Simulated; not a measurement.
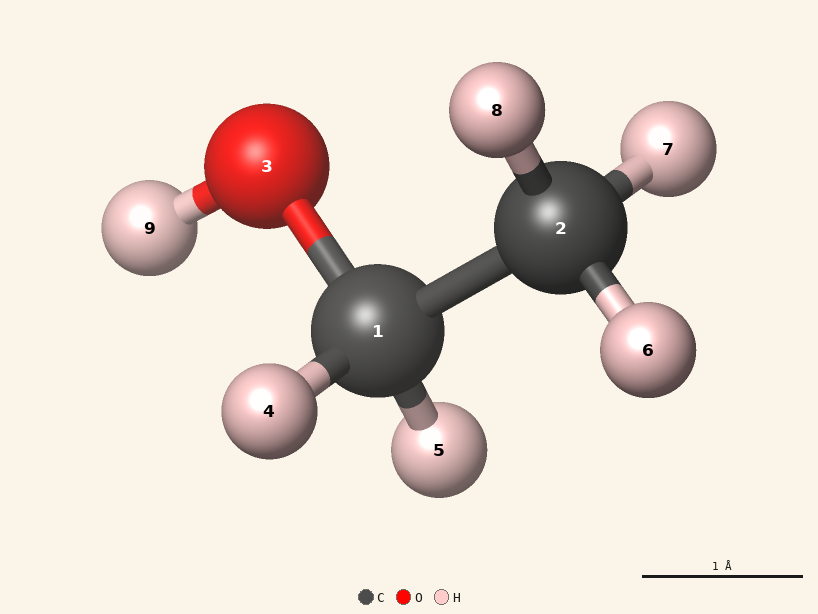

Simulated data, not a measurement (program: the program).

Orthographic view with a scale bar. Geometry: a fixed input geometry, not necessarily a minimum.

Reconstruct the coordinates (Å) as seen: x to the right, y up, z towards the viewer, origin at the mean of the atomic positions.

```xyz
9
C2H6O
C   -0.33  -0.39  -0.19
C    0.81   0.26   0.58
O   -1.03   0.64  -0.90
H   -1.01  -0.89   0.50
H    0.05  -1.13  -0.88
H    1.36  -0.51   1.13
H    1.49   0.75  -0.12
H    0.42   1.00   1.28
H   -1.76   0.26  -1.39
```
